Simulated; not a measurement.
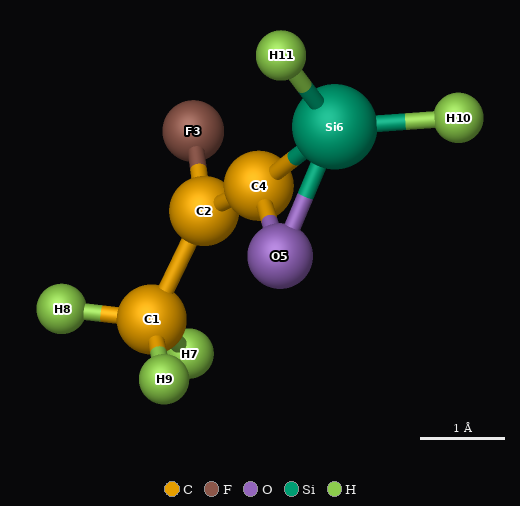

Figure 1. The structure as given in the input (ball-and-stick view, seen at an oblique angle; atoms are numbered from 1 in the order of the input). Bond lengths as drawn: C–C 1.32 to 1.48 Å, C–F 1.35 Å, C–H 1.09 Å, C–O 1.42 Å, C–Si 1.76 Å, H–Si 1.48 Å and O–Si 1.69 Å.

# C$_{3}$H$_{5}$FOSi: a changed input and its effect

System: C$_{3}$H$_{5}$FOSi, SMILES CC(F)=C1O[SiH2]1.
Method of run A: RKS PBE0-D4/def2-TZVPP.

The geometry comes from this level: PBE0-D4/def2-TZVP. Text and figures count atoms from 1; the logs count them from 0 in places.

Input, run A:
```yaml
crystal:
  periodic: [false, false, false]
  atoms:
    - {symbol: C, position_ang: [-0.411232, -0.804770, 1.695706]}
    - {symbol: C, position_ang: [0.168857, -0.833757, 0.337650]}
    - {symbol: F, position_ang: [0.739869, -2.008768, 0.003138]}
    - {symbol: C, position_ang: [0.181700, 0.143727, -0.547454]}
    - {symbol: O, position_ang: [-0.354645, 1.451772, -0.411863]}
    - {symbol: Si, position_ang: [0.360008, 1.231738, -1.923741]}
    - {symbol: H, position_ang: [0.358212, -1.003904, 2.447389]}
    - {symbol: H, position_ang: [-1.185266, -1.570723, 1.800146]}
    - {symbol: H, position_ang: [-0.851302, 0.173119, 1.888803]}
    - {symbol: H, position_ang: [1.607876, 1.977537, -2.182417]}
    - {symbol: H, position_ang: [-0.548675, 1.187031, -3.086757]}
basis:
  gaussian: {orbitals: def2-TZVPP}
hamiltonian: {xc: pbe0, dispersion: d4}
output: {orbitals: {seedname: orbitals}}
```

Launched with:
```bash
dft run in.yaml --threads 4 --pin off --events-out ev --progress --plain --max-ram 10444MiB
```

Hardware: 4 threads of Arm Neoverse V1, 23 GiB of memory available, shared host.

Output (run A):
```
Functional definition: PBE0
  parameter a = 0.25
  parameter kappa = 0.804
  parameter beta = 0.06672455060314922
  exchange = (1 - a)*pbe_x(kappa = kappa, mu = beta*pi^2/3) + a*exact_x
  correlation = pbe_c(beta = beta)
1433 factors; their error is unknown
mean field evaluation 1: about -15816.1406 eV, gradient 6.2e1 eV
mean field evaluation 2: about -15804.2251 eV, gradient 9.6e1 eV
mean field evaluation 4: about -15824.0380 eV, gradient 6.2e0 eV
mean field evaluation 8: about -15824.1232 eV, gradient 2.1e-1 eV
mean field evaluation 16: about -15824.1539 eV, gradient 4.3e-4 eV
mean field -15824.15390895 eV, -581.5269301573 hartree, gradient 4.2e-5 eV, S^2 0.000000; 0 other end points of the search recorded, 0 dependent functions left out
reference -15824.15394266 eV, -581.5269313961 hartree; 27, 27 occupied and 240, 240 virtual orbitals, 1433 factors
Total energy: -15824.34664250 eV, -581.5340129845 hartree
```

The input of run B differs as follows (lines with − go, lines with + come):
```diff
-hamiltonian: {xc: pbe0, dispersion: d4}
+hamiltonian: {xc: {name: wB97X-V}}
```

How does run B compare with run A?

The total energies belong to different models, so their difference says nothing on which is more stable or more accurate. The HOMO goes from −6.44 to −8.73 eV. The LUMO goes from −0.93 to 1.11 eV. On the same kind of shared host run B took about 2.7 times as long.

Output (run B):
```
Functional definition: wB97X-V
  parameter omega = 0.3/bohr
  parameter cx = 0.167
  parameter cx1 = 0.603
  parameter cx2 = 1.194
  parameter css0 = 0.556
  parameter css1 = -0.257
  parameter cos0 = 1.219
  parameter cos1 = -1.850
  parameter b = 6.0
  parameter c = 0.01
  exchange = spin_sum(e_x_unif_sr(omega)*poly(b97_u_x, 1 - cx, cx1, cx2)) + cx*exact_x_sr(omega) + exact_x_lr(omega)
  correlation = spin_sum(e_c_pw_same_spin*poly(b97_u_same, css0, css1))
      + integral(e_c_pw_opposite_spin*poly(b97_u_opposite, cos0, cos1)) + vv10(b, c)
1433 factors; their error is unknown
328 factors; integrals over basis functions are off by at most 9.6e-6 eV
mean field evaluation 1: about -15827.0936 eV, gradient 5.1e1 eV
mean field evaluation 2: about -15827.1356 eV, gradient 5.5e1 eV
mean field evaluation 4: about -15832.2860 eV, gradient 2.5e0 eV
mean field evaluation 8: about -15832.3128 eV, gradient 5.5e-2 eV
mean field evaluation 16: about -15832.3191 eV, gradient 1.9e-4 eV
mean field -15832.31911228 eV, -581.8269958450 hartree, gradient 7.2e-5 eV, S^2 0.000000; 0 other end points of the search recorded, 0 dependent functions left out
reference -15832.31911011 eV, -581.8269957654 hartree; 27, 27 occupied and 240, 240 virtual orbitals, 1433 factors
Total energy: -15832.31911011 eV, -581.8269957654 hartree
```

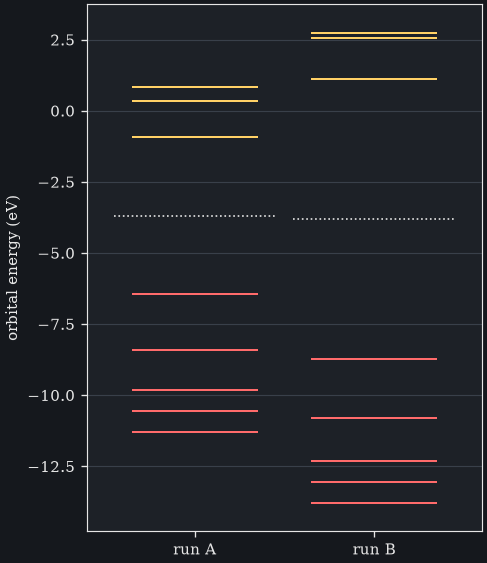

Figure 2. The five highest filled and three lowest empty orbital energies of the two runs; the dotted lines part filled from empty levels. The HOMO–LUMO gap is 5.51 eV in run A and 9.84 eV in run B.

The two runs side by side:

| quantity | run A | run B |
| --- | --- | --- |
| outcome | converged | converged |
| total energy (hartree) | −581.534013 | −581.826996 |
| HOMO (eV) | −6.44 | −8.73 |
| LUMO (eV) | −0.93 | 1.11 |
| basis functions | 267 | 267 |
| wall time (shared host) | 3.2 s | 8.5 s |
